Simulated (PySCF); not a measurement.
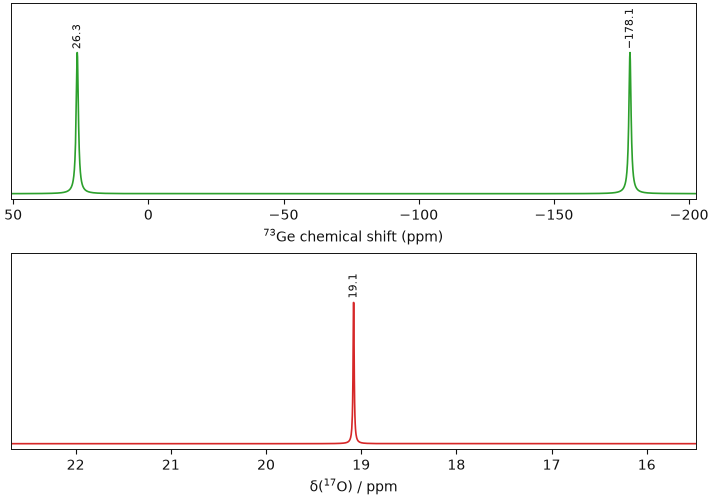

GIAO shifts, PBE0/pcSseg-1, PySCF 2.14.0, at a GFN2-xTB geometry (no frequency check), against GeMe₄ for ⁷³Ge and H₂O for ¹⁷O computed at the same level (¹⁷O: a single water molecule, while the usual scale starts at liquid water and gives values some tens of ppm lower). Gas phase, fully decoupled, line heights follow the number of nuclei, widths are arbitrary (no quadrupolar broadening); values of one conformer, averaged over methyl-type rotors and exact or near symmetry; other conformers aren't averaged in.

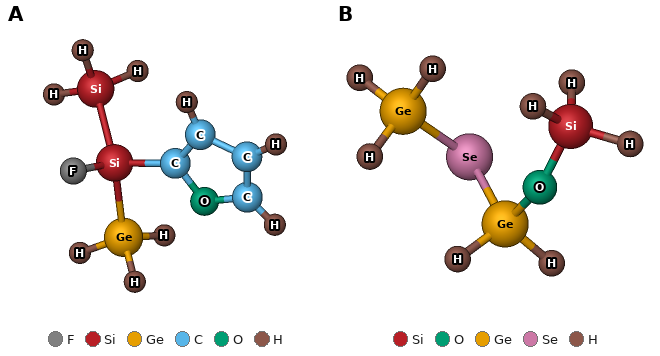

**Which molecule was computed? The candidates are drawn in the second picture.**

Structure B, Ge₂SiH₈SeO, SMILES [SiH3][O][GeH2][Se][GeH3], singlet. Its ⁷³Ge signals: 26.3 (1 Ge), −178.1 (1 Ge) ppm. Its ¹⁷O signals: 19.1 (1 O) ppm.

Caveats: the tight-binding geometry is rougher than a DFT one and adds to the error; relativity, spin-orbit coupling included, is left out, which matters for Ge and Se nuclei and their neighbours.

Cost: of two timed runs behind this (PBE0/pcSseg-1 NMR shielding; inputs of 13 to 18 atoms), the shorter took 41 s of wall time and the longer 61 s, on one thread (processor not recorded).
